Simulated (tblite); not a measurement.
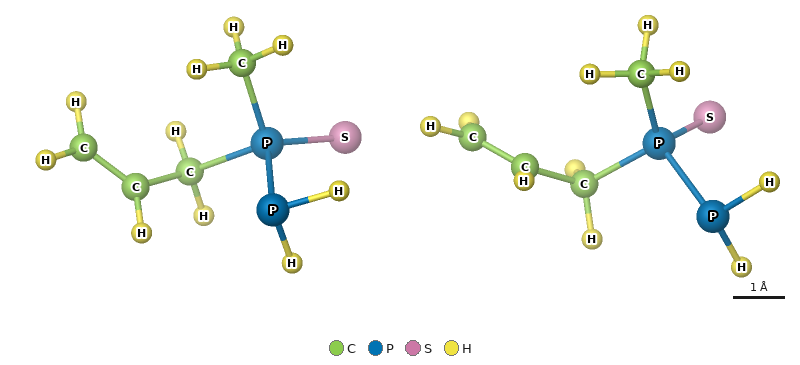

Two geometries of C$_{4}$H$_{10}$P$_{2}$S, drawn at one scale. One is the start of a relaxation, the other its converged end. Style: ball-and-stick. Shown at a tilt.

The calculation used GFN2-xTB geometry optimisation, gas phase in tblite 0.8.0. 

Which one is relaxed?

Answer. The left one is the relaxed one. An H atom moves most after the best rigid fit: 1.30 Å. By element the largest moves are H 1.30 Å, P 0.97 Å, S 0.83 Å, C 0.64 Å. Near-neighbour distances that change, for instance: P–S 1.740 → 1.949 Å, H–P 1.462 → 1.392 Å, C–P 1.797 → 1.862 Å, C–H 1.126 → 1.094 Å. Bond angles that change, for instance: P–P–H 108.9° → 90.5°, P–P–H 107.6° → 90.4°, H–P–H 106.3° → 92.0°. Among other motions, groups turn about C–P by about 50°, C–P by about 35°. The energy falls by 2.177 eV in 142 geometry steps.

The GFN2-xTB geometry optimisation behind this (17 atoms in its input) took 1.2 s of wall time on one thread of Arm Neoverse V1, with a peak memory of 0.18 GiB. The host was shared with other jobs.
